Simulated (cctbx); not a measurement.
# Structure factors of CdSe: free atoms against the crystal

CdSe, hexagonal, space group P6₃mc (No. 186), a = 4.391 Å and c = 7.108 Å. Static structure factors of the conventional cell, from a PBE density from GPAW (a 450 eV cutoff and 5 × 5 × 3 k-points), are set against those of free spherical atoms at the same places. The cell and the atoms were relaxed with PBE first. The right panel gives the relative changes of the structure factors for X-rays and for electrons, without the weakest reflections.

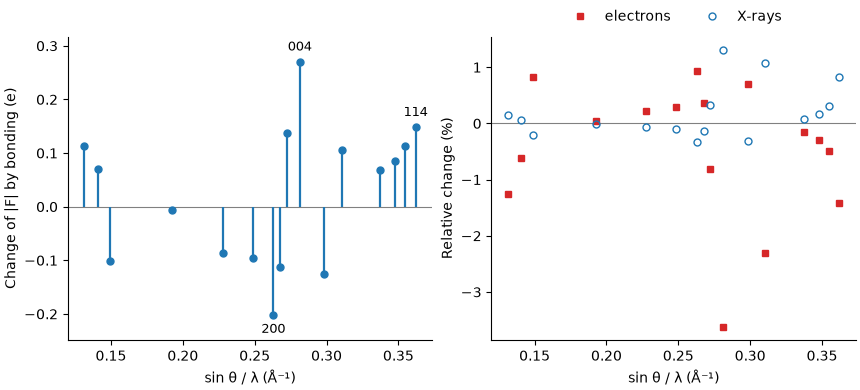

Among the reflections shown the largest change is on 004: |F| goes from 20.84 to 21.11 e, a change of +1.3 %. Electrons feel the nuclei and the electrons together, and at low angles the two nearly cancel, so the same change of density weighs more: for electrons the structure factor of 004 changes by −3.6 %, for X-rays by 1.3 %.

```
reflection  d (Å)  free atoms (e)  crystal (e)  change (e)
       100  3.803           73.08        73.19       0.113
       002  3.554          104.87       104.94       0.070
       101  3.353           50.75        50.65      −0.101
       102  2.597           48.47        48.46      −0.007
       110  2.196          126.16       126.08      −0.086
       103  2.011           97.20        97.11      −0.096
       200  1.901           59.74        59.54      −0.202
       112  1.868           86.26        86.15      −0.113
```

Values given without a source come from calculations.

Wall times in the study that this comes from, which may hold more runs than are used here (CdSe), on shared hosts:

| program | run | level | atoms | k-mesh | cutoff | hardware | wall time |
| --- | --- | --- | --- | --- | --- | --- | --- |
| GPAW | SCF and density | PBE | 4 | 5×5×3 | 450 eV | 4 MPI ranks of Arm Neoverse V2 | 7.3 s |
| cctbx | structure factors | – | – | – | – | 1 thread of Arm Neoverse V2 | 0.28 s |

Each time is that of one step. Some steps read the files of earlier runs, which need not all be listed here.
